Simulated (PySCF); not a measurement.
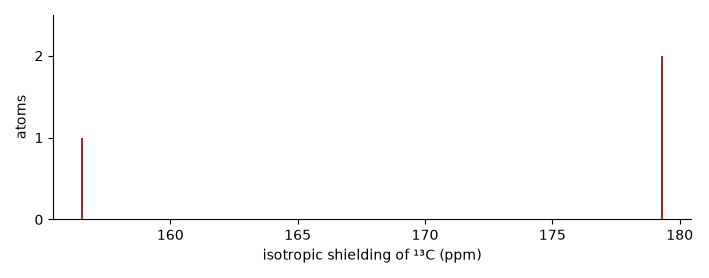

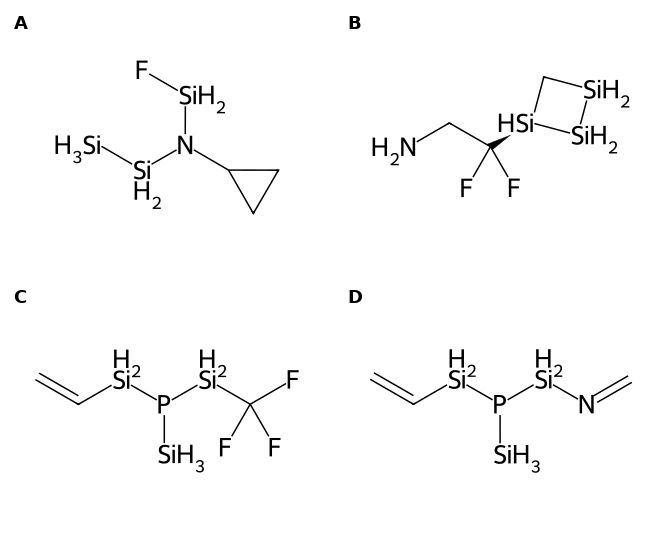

The sticks are computed shieldings of one of the molecules, for one fixed geometry (GFN2-xTB) with near-equal lines merged to their mean. Low shielding means a high chemical shift. Method: GIAO PBE0/pcSseg-1 NMR shielding, non-relativistic, gas phase (PySCF 2.14.0).

**Which molecule gives this pattern?**

A, `F[SiH2]N([SiH2][SiH3])C1CC1`. Its 3 C atoms give lines at 156.5, 179.3 (2 atoms) ppm.

The geometry is semi-empirical. Around P, Si such bond lengths and angles can be off by a tenth of an ångström or more and by several degrees, and values that hang on the shape move with them.

Time and hardware: 4 timed runs behind this (PBE0/pcSseg-1 NMR shielding; inputs of 20 atoms) needed 46 to 55 s of wall time each, on one thread of Arm Neoverse V1 or Arm Neoverse V2. The hosts were shared with other jobs, which can slow a run.
